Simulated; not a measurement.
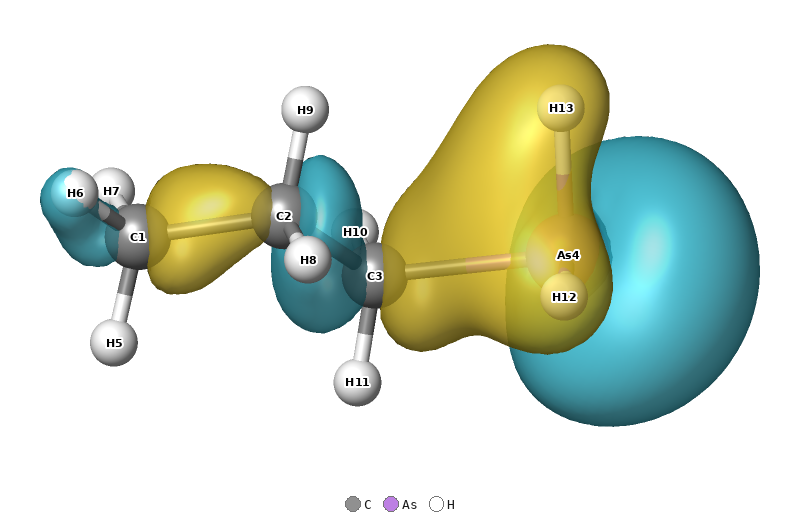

*C3H9As. The HOMO at ±0.1 Å⁻³ᐟ² (yellow and cyan are the two phases), seen at an oblique angle.*

Geometry: PBE0-D4/def2-TZVP.

Level of theory: RKS PBE0-D4/def2-TZVPP.

```xyz
13

C    -0.9633    1.2710   -0.8271
C    -0.4397    0.2754    0.1966
C     0.7667   -0.4968   -0.3042
As    1.5345   -1.8247    0.9397
H    -1.2661    0.7662   -1.7487
H    -1.8303    1.8155   -0.4453
H    -0.1973    2.0058   -1.0898
H    -1.2333   -0.4290    0.4670
H    -0.1751    0.7997    1.1208
H     1.5852    0.1830   -0.5612
H     0.5251   -1.0469   -1.2192
H     0.1970   -2.4468    1.3283
H     1.5172   -0.9069    2.1580
```

> Describe this orbital and give its energy.

Its weight (Hirshfeld) is mainly on As4 (about 70 %) and C3 (about 10 %); largely a lone pair of As4. Its energy is −7.08 eV.

The PBE0-D4/def2-TZVPP single point behind this (13 atoms in its input) took 1.2 s of wall time on 4 threads of AMD EPYC 9R45. The host was shared with other jobs. The program was a development build.
